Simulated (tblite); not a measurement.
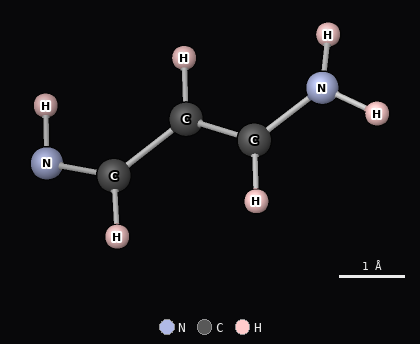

The input geometry (ball-and-stick view, seen at a tilt). Bond lengths as drawn: C–C 1.34 to 1.44 Å, C–H 1.08 to 1.09 Å, C–N 1.27 to 1.36 Å and H–N 1.00 to 1.02 Å.

**C3H6N2: nudged elastic band**

- system: C3H6N2
- method: GFN2-xTB climbing-image nudged elastic band, gas phase (tblite 0.8.0)

Input
```
{"job": {"xc": "GFN2-xTB", "basis": "xTB", "kind": "neb"}, "charge": 0, "multiplicity": 1}
N     -2.674034     0.412164     0.250640
C     -1.585994    -0.218012     0.095973
C     -0.242407     0.272954     0.252583
C      0.839017    -0.497624     0.044003
N      2.128931    -0.106738     0.240999
H     -2.549664     1.387411     0.526544
H     -1.682808    -1.261297    -0.197098
H     -0.120107     1.307901     0.549050
H      0.719377    -1.532183    -0.249858
H      2.302760     0.876320     0.371332
H      2.870353    -0.638225    -0.179447
```

The first line tells a small driver script what to run in tblite; the rest is the geometry in Å.

Machine: 1 CPU thread, shared host.

Launched with:
```bash
OMP_NUM_THREADS=1 python <driver script> task.json out
```

Output
```
image   E - E0 / eV
  0       0.0000
  1       0.1217
  2       0.4215
  3       0.5289
  4       0.2337
  5       0.0357
  6       0.0000
```

Results in brief

| quantity | value |
| --- | --- |
| outcome | converged |
| forward barrier | 0.529 eV |
| wall time | 0.89 s |
| peak memory | 0.19 GiB |

Hardware: one thread of Arm Neoverse V2. The machine was shared with other jobs.
